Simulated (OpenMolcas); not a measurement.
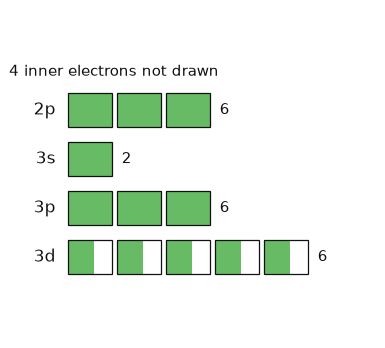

The outer shells of the leading configuration of the lowest level: a box for each of the 2l + 1 orbitals, shaded by the share of the shell that is filled, with the electron count at the right.

## Multiconfigurational calculation for Fe²⁺ complex (part 1 of 2)

System: Fe²⁺ with 6 ligands (Br; octahedron, 2.805 Å), embedded in CsCaBr3 by model potentials and point charges, whose field is part of the energies.
Method: state-averaged CASSCF, active space 6 electrons in the shell 3d, basis ANO-RCC-VDZP on the metal and ANO-RCC-VDZP on the ligands, DKH2 scalar Hamiltonian, spin-orbit coupling by RASSI with atomic mean-field integrals (OpenMolcas).

**Input**
```
&GATEWAY
Basis set
Fe.ANO-RCC-VDZP.
Fe1 0.0 0.0 0.0 Angstrom
End of basis
Basis set
Br.ANO-RCC-VDZP.
L1 2.805000 0.000000 0.000000 Angstrom
L2 0.000000 2.805000 0.000000 Angstrom
L3 0.000000 0.000000 2.805000 Angstrom
End of basis
Basis set
Ca.EMB-AIMP.Sanchez-Sanz.10s7p.1s1p.ECP.CsCaBr3.
PseudoCharge
* 3 symmetry-unique lattice sites within 7.6 angstrom
End of basis
Basis set
Cs.EMB-AIMP.Sanchez-Sanz.0s.0s.ECP.CsCaBr3.
PseudoCharge
* 4 symmetry-unique lattice sites within 7.6 angstrom
End of basis
Basis set
Br.EMB-AIMP.Sanchez-Sanz.0s.0s.ECP.CsCaBr3.
PseudoCharge
* 12 symmetry-unique lattice sites within 7.6 angstrom
End of basis
Symmetry
XYZ
AngMom=0.0 0.0 0.0
AMFI
RICD
XField
1570 Angstrom 0
* Evjen-weighted lattice charges
&SEWARD
&RASSCF
FileOrb=start.orb
Symmetry=1
Spin=5
nActEl=6 0 0
Inactive=57 60
Ras2=5 0
CIRoot=5 5 1
SDav=5
CIMx=300
Iter=150 100
PrWF=0.3
OrbListing=Nothing
MaxOrb=0
LevShft=1.0
>>> COPY $Project.JobIph JOB001
&RASSCF
FileOrb=start.orb
Symmetry=1
Spin=3
nActEl=6 0 0
Inactive=57 60
Ras2=5 0
CIRoot=45 45 1
SDav=45
CIMx=300
Iter=150 100
PrWF=0.3
OrbListing=Nothing
MaxOrb=0
LevShft=1.0
>>> COPY $Project.JobIph JOB002
&RASSCF
FileOrb=start.orb
Symmetry=1
Spin=1
nActEl=6 0 0
Inactive=57 60
Ras2=5 0
CIRoot=50 50 1
SDav=50
CIMx=300
Iter=150 100
PrWF=0.3
OrbListing=Nothing
MaxOrb=0
LevShft=1.0
>>> COPY $Project.JobIph JOB003
&RASSI
NrOfJobIphs=3 5 45 50
1 2 3 4 5
1 2 3 4 5 6 7 8 9 10 11 12 13 14 15 16 17 18 19 20 21 22 23 24 25 26 27
28 29 30 31 32 33 34 35 36 37 38 39 40 41 42 43 44 45
1 2 3 4 5 6 7 8 9 10 11 12 13 14 15 16 17 18 19 20 21 22 23 24 25 26 27
28 29 30 31 32 33 34 35 36 37 38 39 40 41 42 43 44 45 46 47 48 49 50
IphNames
JOB001
JOB002
JOB003
EJob
SpinOrbit
DIPRint=1.0
SOCoupling=1000.0
Subsets=2
Property=9
'ANGMOM' 1 'ANGMOM' 2 'ANGMOM' 3 'MLTPL  1' 1 'MLTPL  1' 2 'MLTPL  1' 3
'AMFI' 1 'AMFI' 2 'AMFI' 3
SOProperty=3
'ANGMOM' 1 'ANGMOM' 2 'ANGMOM' 3
```

The file start.orb holds starting orbitals from an earlier step. A driver script formed the levels outside the program, from RASSI's spin-orbit matrix and the active-space energies, averaged over the components of each term or state.

Launched with:
```bash
OMP_NUM_THREADS=1 MOLCAS_MEM=2457 MOLCAS_PROJECT=a pymolcas a.inp > a.log  # once for each step of the input, in one work folder
```

**Output (extracts)**
```
--- SEWARD ---
Basis set label: FE.ANO-RCC...5S4P2D1F.

      Electronic valence basis set:
      ------------------
      Associated Effective Charge  26.000000 au
      Associated Actual Charge     26.000000 au
      Nuclear Model: Point charge

      Shell  nPrim  nBasis  Cartesian Spherical Contaminant
         s      21       5        X
         p      15       4        X
         d      10       2                 X
         f       6       1                 X
                  Relativistic Douglas-Kroll-Hess integrals:
                    - DKH order of Hamiltonian: 2
                    - DKH order of Properties : 0
                  Atomic mean-field integrals
--- RASSCF ---
Wave function specifications:
      -----------------------------

      Number of closed shell electrons         234
      Number of electrons in active shells       6
      Max number of holes in RAS1 space          0
      Max nr of electrons in RAS3 space          0
      Number of inactive orbitals              117
      Number of active orbitals                  5
      Number of secondary orbitals              98
      Spin quantum number                      2.0
      State symmetry                             1
Orbital specifications:
      -----------------------

      Symmetry species                           1   2
                                                ag  au
      Frozen orbitals                            0   0
      Inactive orbitals                         57  60
      Active orbitals                            5   0
      RAS1 orbitals                              0   0
      RAS2 orbitals                              5   0
      RAS3 orbitals                              0   0
      Secondary orbitals                        46  52
      Deleted orbitals                           0   0
      Number of basis functions                108 112
      Number of CSFs                             5
      Number of root(s) required                 5
      Iter CI   SX   CI       RASSCF       Energy    max ROT     max BLB   max BLB  Level Ln srch  Step   QN
          iter iter root      energy       change     param      element    value   shift minimum  type update
 Nr of preliminary CI iterations:   1
      Total energies have been shifted. Add               -16000.00 au
        1   1   16    0  -898.56055745    0.00E+00  -3.92E-02   52  97 1  2.82E-01*  1.15   0.00    SX    NO
        2   1   16    0  -898.87537927   -3.15E-01* -2.72E-02   52  97 1  1.15E-01*  0.98   0.00    SX    NO
        3   1   15    0  -898.95390653   -7.85E-02* -1.58E-02   13  61 2  5.42E-02*  0.95   0.00    SX    NO
        4   1   15    0  -898.97261359   -1.87E-02*  9.68E-03   13  61 2  3.16E-02*  0.92   0.00    SX    NO
        5   1   14    0  -898.97786862   -5.26E-03*  1.10E-02   10  63 1  2.02E-02*  0.91   2.23    LS   YES
        6   1   14    0  -898.98015758   -2.29E-03* -4.21E-03   10  63 1  8.34E-03*  0.90   1.08    QN   YES
        7   1   13    0  -898.98065640   -4.99E-04* -4.91E-03   10  63 1  4.90E-03*  0.89   2.20    LS   YES
        8   1   13    0  -898.98086520   -2.09E-04* -1.90E-03    4  71 2  5.68E-03*  0.89   1.02    QN   YES
        9   1   12    0  -898.98094169   -7.65E-05* -7.78E-04   60  66 1  1.04E-03*  0.89   1.19    QN   YES
       10   1   10    0  -898.98095692   -1.52E-05* -3.83E-04   10  63 1  4.44E-04*  0.89   1.36    QN   YES
       11   1    9    0  -898.98096005   -3.13E-06* -8.91E-05   13 110 2 -2.06E-04*  0.89   1.23    QN   YES
       12   1    9    0  -898.98096043   -3.76E-07*  3.67E-05   52  97 1 -7.50E-05   0.89   1.41    LS   YES
       13   1    8    0  -898.98096045   -2.35E-08*  3.59E-05   52  97 1 -9.46E-05   0.89   0.81    QN   YES
       14   1    7    0  -898.98096050   -5.11E-08*  3.33E-05   52  97 1 -3.00E-05   0.89   1.67    QN   YES
       15   1    6    0  -898.98096052   -1.14E-08*  4.99E-05   52 100 1  9.04E-06   0.89   2.50    LS   YES
       16   1    8    0  -898.98096049    2.39E-08*  3.28E-05   52  97 1  6.54E-05   0.89   0.06    LS   YES
       17   1    6    0  -898.98096052   -2.42E-08*  1.14E-05   55 101 2  2.80E-05   0.89   1.24    QN   YES
       18   1    5    0  -898.98096052   -6.40E-10   1.15E-06   55 101 2  5.09E-06   0.89   0.42    QN   YES
      Convergence after 18 iterations
       19   1    5    0  -898.98096052    2.15E-10   1.15E-06   10  63 1 -1.53E-06   0.89   0.42    QN   YES
      Natural orbitals and occupation numbers for root  1
      sym 1:   2.000000   1.000000   1.000000   1.000000   1.000000
      Natural orbitals and occupation numbers for root  2
      sym 1:   2.000000   1.000000   1.000000   1.000000   1.000000
      Natural orbitals and occupation numbers for root  3
      sym 1:   1.000000   2.000000   1.000000   1.000000   1.000000
::    RASSCF root number  1 Total energy: -16898.98612811
::    RASSCF root number  2 Total energy: -16898.98612810
::    RASSCF root number  3 Total energy: -16898.98612810
::    RASSCF root number  4 Total energy: -16898.97320913
::    RASSCF root number  5 Total energy: -16898.97320913
--- RASSCF ---
Wave function specifications:
      -----------------------------

      Number of closed shell electrons         234
      Number of electrons in active shells       6
      Max number of holes in RAS1 space          0
      Max nr of electrons in RAS3 space          0
      Number of inactive orbitals              117
      Number of active orbitals                  5
      Number of secondary orbitals              98
      Spin quantum number                      1.0
      State symmetry                             1
Orbital specifications:
      -----------------------

      Symmetry species                           1   2
                                                ag  au
      Frozen orbitals                            0   0
      Inactive orbitals                         57  60
      Active orbitals                            5   0
      RAS1 orbitals                              0   0
      RAS2 orbitals                              5   0
      RAS3 orbitals                              0   0
      Secondary orbitals                        46  52
      Deleted orbitals                           0   0
      Number of basis functions                108 112
      Number of CSFs                            45
      Number of root(s) required                45
      Iter CI   SX   CI       RASSCF       Energy    max ROT     max BLB   max BLB  Level Ln srch  Step   QN
          iter iter root      energy       change     param      element    value   shift minimum  type update
 Nr of preliminary CI iterations:   1
      Total energies have been shifted. Add               -16000.00 au
        1   1    8    0  -898.82950374    0.00E+00   7.93E-03   60  66 1 -1.97E-02*  0.91   0.00    SX    NO
        2   1    8    0  -898.83047887   -9.75E-04* -6.40E-03   46  72 2 -1.34E-02*  0.92   0.00    SX    NO
        3   1    8    0  -898.83069971   -2.21E-04*  3.42E-03   51  60 1  2.86E-03*  0.92   0.00    SX    NO
        4   1    7    0  -898.83076402   -6.43E-05*  2.29E-03   51  60 1  1.92E-03*  0.92   0.00    SX    NO
        5   1    7    0  -898.83078552   -2.15E-05*  2.97E-03   51  60 1  1.12E-03*  0.92   2.31    LS   YES
        6   1    7    0  -898.83079530   -9.77E-06*  5.00E-04   46  72 2  1.91E-03*  0.92   0.98    QN   YES
        7   1    6    0  -898.83079747   -2.18E-06* -8.50E-05   60  66 1  3.10E-04*  0.92   0.87    QN   YES
        8   1    6    0  -898.83079764   -1.70E-07* -1.27E-04   49  63 1 -8.55E-05   0.92   2.50    LS   YES
        9   1    6    0  -898.83079756    8.46E-08* -6.19E-05   46  72 2  2.91E-04*  0.92   0.31    LS   YES
       10   1    6    0  -898.83079766   -1.02E-07*  5.66E-05   46  72 2  1.64E-04*  0.92   1.23    QN   YES
       11   1    5    0  -898.83079769   -3.16E-08*  8.49E-05   49  63 1 -4.76E-05   0.92   2.50    LS   YES
       12   1    6    0  -898.83079766    2.94E-08*  4.78E-05   46  72 2 -2.02E-04*  0.92   0.20    LS   YES
       13   1    5    0  -898.83079770   -3.14E-08* -1.13E-05   46  72 2 -7.81E-05   0.92   1.13    QN   YES
       14   1    5    0  -898.83079770   -1.70E-09  -1.31E-05   49  63 1 -2.14E-05   0.92   0.47    QN   YES
      Convergence after 14 iterations
       15   1    5    0  -898.83079770    1.85E-09  -1.31E-05   49  63 1 -9.71E-06   0.92   0.47    QN   YES
      Natural orbitals and occupation numbers for root  1
      sym 1:   1.783720   1.047321   1.140804   1.783776   0.244379
      Natural orbitals and occupation numbers for root  2
      sym 1:   1.140879   1.783780   1.047221   1.783647   0.244474
      Natural orbitals and occupation numbers for root  3
      sym 1:   1.783669   1.783779   0.244445   1.140856   1.047252
::    RASSCF root number  1 Total energy: -16898.89415235
::    RASSCF root number  2 Total energy: -16898.89415235
::    RASSCF root number  3 Total energy: -16898.89415235
::    RASSCF root number  4 Total energy: -16898.88882298
::    RASSCF root number  5 Total energy: -16898.88882298
::    RASSCF root number  6 Total energy: -16898.88882298
::    RASSCF root number  7 Total energy: -16898.88351953
::    RASSCF root number  8 Total energy: -16898.88351953
::    RASSCF root number  9 Total energy: -16898.88351953
::    RASSCF root number 10 Total energy: -16898.87885029
::    RASSCF root number 11 Total energy: -16898.87885029
::    RASSCF root number 12 Total energy: -16898.87290532
::    RASSCF root number 13 Total energy: -16898.87290532
::    RASSCF root number 14 Total energy: -16898.87290532
::    RASSCF root number 15 Total energy: -16898.86998505
::    RASSCF root number 16 Total energy: -16898.86998505
::    RASSCF root number 17 Total energy: -16898.86998505
::    RASSCF root number 18 Total energy: -16898.86411600
::    RASSCF root number 19 Total energy: -16898.86411600
::    RASSCF root number 20 Total energy: -16898.86411600
::    RASSCF root number 21 Total energy: -16898.86358359
::    RASSCF root number 22 Total energy: -16898.86080961
::    RASSCF root number 23 Total energy: -16898.86080961
::    RASSCF root number 24 Total energy: -16898.86080961
::    RASSCF root number 25 Total energy: -16898.85589755
::    RASSCF root number 26 Total energy: -16898.85589755
::    RASSCF root number 27 Total energy: -16898.84938082
::    RASSCF root number 28 Total energy: -16898.84826434
::    RASSCF root number 29 Total energy: -16898.84826434
::    RASSCF root number 30 Total energy: -16898.84826434
--- RASSCF ---
Wave function specifications:
      -----------------------------

      Number of closed shell electrons         234
      Number of electrons in active shells       6
      Max number of holes in RAS1 space          0
      Max nr of electrons in RAS3 space          0
      Number of inactive orbitals              117
      Number of active orbitals                  5
      Number of secondary orbitals              98
      Spin quantum number                      0.0
      State symmetry                             1
Orbital specifications:
      -----------------------

      Symmetry species                           1   2
                                                ag  au
      Frozen orbitals                            0   0
      Inactive orbitals                         57  60
      Active orbitals                            5   0
      RAS1 orbitals                              0   0
      RAS2 orbitals                              5   0
      RAS3 orbitals                              0   0
      Secondary orbitals                        46  52
      Deleted orbitals                           0   0
      Number of basis functions                108 112
      Number of CSFs                            50
      Number of root(s) required                50
      Iter CI   SX   CI       RASSCF       Energy    max ROT     max BLB   max BLB  Level Ln srch  Step   QN
          iter iter root      energy       change     param      element    value   shift minimum  type update
 Nr of preliminary CI iterations:   1
      Total energies have been shifted. Add               -16000.00 au
        1   1    8    0  -898.75640672    0.00E+00   3.81E-03   59  65 1 -8.90E-03*  0.92   0.00    SX    NO
        2   1    8    0  -898.75667790   -2.71E-04* -3.21E-03   46  72 2 -6.47E-03*  0.92   0.00    SX    NO
        3   1    7    0  -898.75675172   -7.38E-05*  1.83E-03   59  65 1 -1.60E-03*  0.92   0.00    SX    NO
        4   1    7    0  -898.75677693   -2.52E-05*  1.27E-03   51  60 1  1.07E-03*  0.92   0.00    SX    NO
        5   1    7    0  -898.75678666   -9.73E-06*  1.90E-03   51  60 1  6.62E-04*  0.92   2.50    LS   YES
        6   1    7    0  -898.75679241   -5.75E-06*  3.39E-04   46  72 2  1.12E-03*  0.92   1.05    QN   YES
        7   1    6    0  -898.75679326   -8.47E-07* -4.94E-05   62  68 1  1.86E-04*  0.92   0.86    QN   YES
        8   1    6    0  -898.75679335   -9.05E-08* -7.40E-05   49  63 1 -1.02E-04*  0.92   2.50    LS   YES
        9   1    6    0  -898.75679332    2.83E-08* -3.28E-05   46  72 2  2.23E-04*  0.92   0.37    LS   YES
       10   1    6    0  -898.75679336   -4.27E-08* -2.96E-05   46  72 2  1.29E-04*  0.92   1.22    QN   YES
       11   1    5    0  -898.75679338   -1.73E-08* -4.44E-05   49  63 1 -5.07E-05   0.92   2.50    LS   YES
       12   1    6    0  -898.75679337    1.23E-08*  2.31E-05   46  72 2 -1.57E-04*  0.92   0.26    LS   YES
       13   1    5    0  -898.75679338   -1.35E-08* -1.09E-05   46  72 2 -6.77E-05   0.92   1.21    QN   YES
       14   1    5    0  -898.75679338   -2.79E-09  -1.32E-05   49  63 1 -2.02E-05   0.92   2.50    QN   YES
      Convergence after 14 iterations
       15   1    5    0  -898.75679338    1.54E-09  -1.32E-05   49  63 1 -8.81E-06   0.92   2.50    QN   YES
      Natural orbitals and occupation numbers for root  1
      sym 1:   0.160447   1.893035   0.160447   1.893035   1.893035
      Natural orbitals and occupation numbers for root  2
      sym 1:   1.000571   0.141278   0.999532   1.929575   1.929043
      Natural orbitals and occupation numbers for root  3
      sym 1:   0.999671   1.929191   0.141140   1.929577   1.000421
::    RASSCF root number  1 Total energy: -16898.85626224
::    RASSCF root number  2 Total energy: -16898.84806756
::    RASSCF root number  3 Total energy: -16898.84806756
::    RASSCF root number  4 Total energy: -16898.84806756
::    RASSCF root number  5 Total energy: -16898.84014468
::    RASSCF root number  6 Total energy: -16898.84014468
::    RASSCF root number  7 Total energy: -16898.84014468
::    RASSCF root number  8 Total energy: -16898.83344064
::    RASSCF root number  9 Total energy: -16898.83344064
::    RASSCF root number 10 Total energy: -16898.83018163
::    RASSCF root number 11 Total energy: -16898.82961509
::    RASSCF root number 12 Total energy: -16898.82892804
::    RASSCF root number 13 Total energy: -16898.82892804
::    RASSCF root number 14 Total energy: -16898.82892804
::    RASSCF root number 15 Total energy: -16898.82663719
::    RASSCF root number 16 Total energy: -16898.82663719
::    RASSCF root number 17 Total energy: -16898.82663719
::    RASSCF root number 18 Total energy: -16898.82124709
::    RASSCF root number 19 Total energy: -16898.82124709
::    RASSCF root number 20 Total energy: -16898.81497905
::    RASSCF root number 21 Total energy: -16898.81497905
::    RASSCF root number 22 Total energy: -16898.81497905
::    RASSCF root number 23 Total energy: -16898.79739502
::    RASSCF root number 24 Total energy: -16898.79385231
::    RASSCF root number 25 Total energy: -16898.79385231
::    RASSCF root number 26 Total energy: -16898.79385231
::    RASSCF root number 27 Total energy: -16898.77956811
::    RASSCF root number 28 Total energy: -16898.77956811
::    RASSCF root number 29 Total energy: -16898.75991582
::    RASSCF root number 30 Total energy: -16898.75709385
```

(Continued in part 2.) Outcome of the run: converged.

The OpenMolcas run behind this (15 atoms in its input) needed 2 min on one thread of Arm Neoverse V2. The host was shared, so the time is rough.
